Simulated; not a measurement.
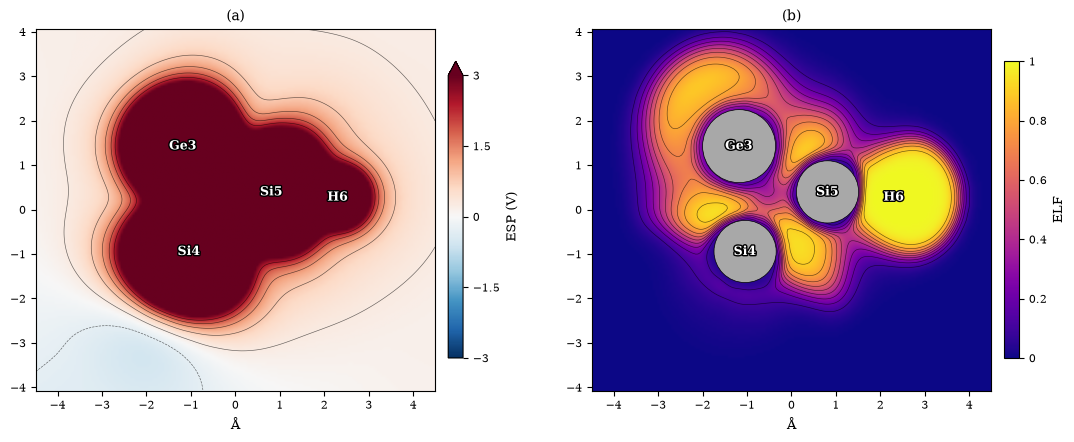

Figure. F2GeHSi2 (doublet). (a) electrostatic potential; (b) ELF on the plane of atoms Si4, Ge3 and Si5. Grey discs cover the atomic cores in the ELF map.

Geometry: PBE0-D3(BJ)/def2-SVP.

These are results of isolated molecule in a Gaussian basis; Kohn-Sham density functional theory, functional PBE0, not measurements.

| atom | x (Å) | y (Å) | z (Å) |
| --- | --- | --- | --- |
| F | -1.7154 | -0.3333 | -1.0740 |
| F | -0.9072 | 0.0812 | -3.4074 |
| Ge | 1.1215 | -2.3417 | -1.7916 |
| Si | -0.7982 | -1.0137 | -2.2207 |
| Si | -0.7483 | -3.2688 | -2.6039 |
| H | -1.6449 | -4.3564 | -3.1076 |

Describe what can be read from this map.

Answer. The plane passes through Ge, Si and H nuclei. Si–Ge (2.24 Å): the ELF peaks at about 0.70 in the valence shell of Si, 1.0 Å from its nucleus, and is about 0.65 at the midpoint. Si–Si (2.29 Å): the ELF peaks at about 0.85 between the atoms (a shared electron pair). Si–H (1.50 Å): the ELF climbs to about 1 towards the hydrogen, as it does in any bond to H. Si–Ge (2.37 Å): the ELF peaks at about 0.80 between the atoms: a shared electron pair. Outside the dense part of the molecule the potential is most negative (−0.6 V) near F1, which lies off the plane.

The run behind this (6 atoms in its input) took 13 s of wall time on 2 threads of Intel Xeon 6975P-C (Granite Rapids). The command was `dft run input.yaml --threads 2 --pin off --max-ram 4350MiB --events-out events.jsonl --progress --plain --runs-dir runs`. The host was shared, so the time is rough. The program was a development build.
